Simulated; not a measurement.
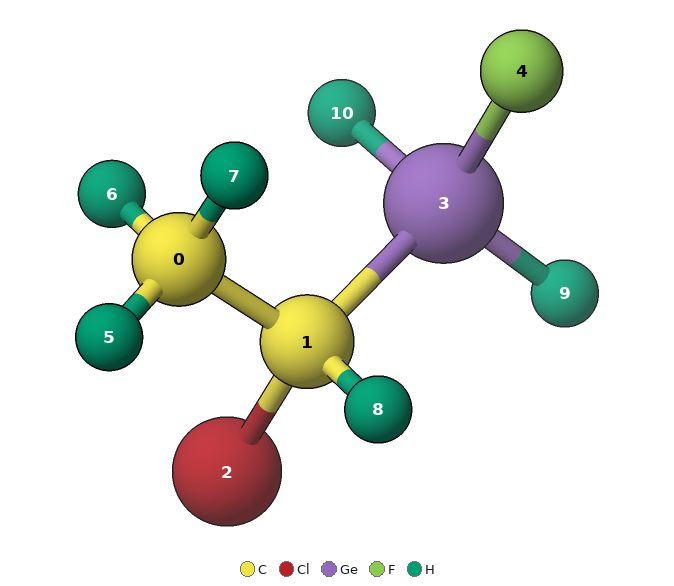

Starting geometry of the run. Atoms are numbered from 0, in the order of the input.

Input file:

```yaml
crystal:
  periodic: [false, false, false]
  atoms:
    - {symbol: C, position_ang: [-1.177500, -0.630900, 0.446000]}
    - {symbol: C, position_ang: [0.132400, 0.031800, 0.715800]}
    - {symbol: Cl, position_ang: [1.151100, -1.140300, 1.534000]}
    - {symbol: Ge, position_ang: [1.063500, 0.595700, -0.951100]}
    - {symbol: F, position_ang: [-0.009100, 1.775500, -1.770000]}
    - {symbol: H, position_ang: [-1.707100, -0.874400, 1.386500]}
    - {symbol: H, position_ang: [-1.090600, -1.478200, -0.212000]}
    - {symbol: H, position_ang: [-1.844900, 0.169800, -0.078100]}
    - {symbol: H, position_ang: [0.014200, 0.943000, 1.408800]}
    - {symbol: H, position_ang: [2.380300, 1.199400, -0.611100]}
    - {symbol: H, position_ang: [1.153100, -0.648600, -1.848200]}
basis:
  gaussian: {orbitals: def2-SVP}
hamiltonian: {xc: pbe, dispersion: d4}
relax: {f_tol: 0.03, max_steps: 200}
```

It was started with:

```sh
dft run in.yaml --threads 2 --pin off --events-out ev --progress --plain --max-ram 22528MiB --backend cpu
```

Output (its end):

```
mean field -73896.40644187 eV, -2715.6428479553 hartree, gradient 1.8e-5 eV, S^2 0.000000; 1 other end points of the search recorded, 0 dependent functions left out
the calculation of the forces begins
reference -73896.40647748 eV, -2715.6428492640 hartree; 38, 38 occupied and 84, 84 virtual orbitals, 1358 factors
Total energy: -73896.65610846 eV, -2715.6520230333 hartree
Atom 0 at    -1.251954    -0.585009     0.452135 Å, force     0.025611     0.012616    -0.000086 eV/Å
Atom 1 at     0.107429     0.042271     0.708540 Å, force    -0.017527    -0.012131     0.018922 eV/Å
Atom 2 at     1.245194    -1.136746     1.518781 Å, force    -0.009869     0.012159    -0.013778 eV/Å
Atom 3 at     1.076033     0.565195    -0.932100 Å, force     0.000287    -0.019516    -0.006038 eV/Å
Atom 4 at     0.040058     1.733647    -1.765938 Å, force    -0.005167     0.012804    -0.006876 eV/Å
Atom 5 at    -1.736747    -0.900925     1.398053 Å, force    -0.002583     0.009805     0.002685 eV/Å
Atom 6 at    -1.167523    -1.473961    -0.204866 Å, force    -0.001705     0.005317    -0.007566 eV/Å
Atom 7 at    -1.906994     0.157238    -0.051227 Å, force     0.004567    -0.009925     0.008048 eV/Å
Atom 8 at     0.033607     0.910456     1.393625 Å, force     0.003847    -0.011906    -0.002493 eV/Å
Atom 9 at     2.410121     1.284138    -0.618987 Å, force    -0.005882     0.007466     0.005891 eV/Å
Atom 10 at     1.216175    -0.653505    -1.877416 Å, force     0.008423    -0.006689     0.001291 eV/Å
Dipole moment:    -0.078211    -0.090895     0.141982 e Å
```

Run time: the calculation behind this (11 atoms in its input) took 12 s of wall time on 2 threads of AMD EPYC 7R13. The host was shared, so the time is rough. The program was a development build.
